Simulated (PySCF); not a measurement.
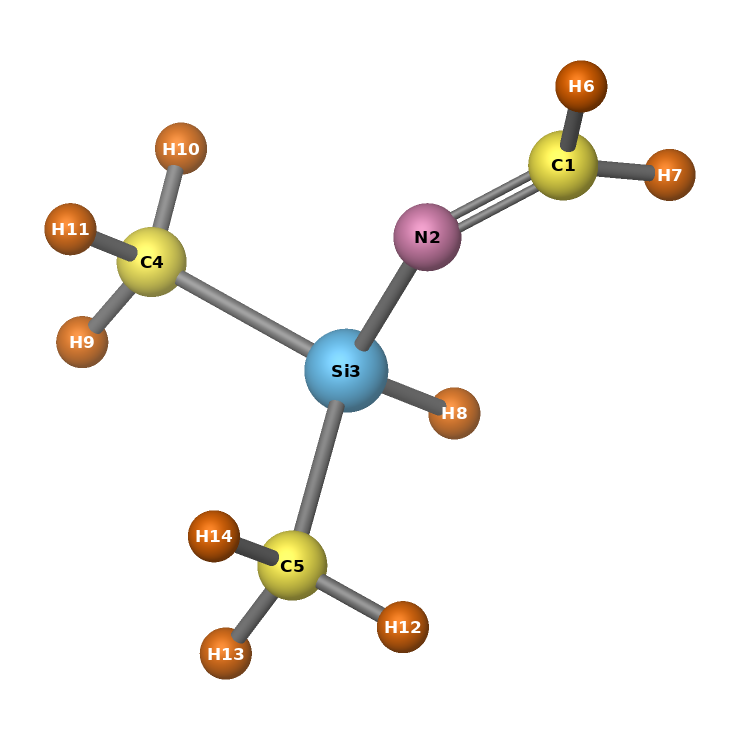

The geometry was computed by an optimisation with GFN2-xTB. No frequency run is at hand to confirm it as a minimum. Properties computed with delta-SCF UKS SCAN, pcX-2 on the ionised atom, pcseg-1 elsewhere, spin-free X2C (PySCF 2.14.0).

Give the core-electron binding energies (to vacuum; p and d levels without spin–orbit splitting) of C1 1s, N2 1s, Si3 1s, Si3 2p, C4 1s.

| atom | level | binding energy (eV) |
| --- | --- | --- |
| C1 | 1s | 291.7 |
| N2 | 1s | 404.1 |
| Si3 | 1s | 1846.2 |
| Si3 | 2p | 106.5 |
| C4 | 1s | 289.8 |

The geometry is semi-empirical. Around Si such bond lengths and angles can be off by a tenth of an ångström or more and by several degrees, and values that hang on the shape move with them.

The PySCF run behind this (14 atoms in its input) needed 61 s of wall time on one thread of Arm Neoverse V1, with a peak memory of 0.64 GiB. The host was shared with other jobs.
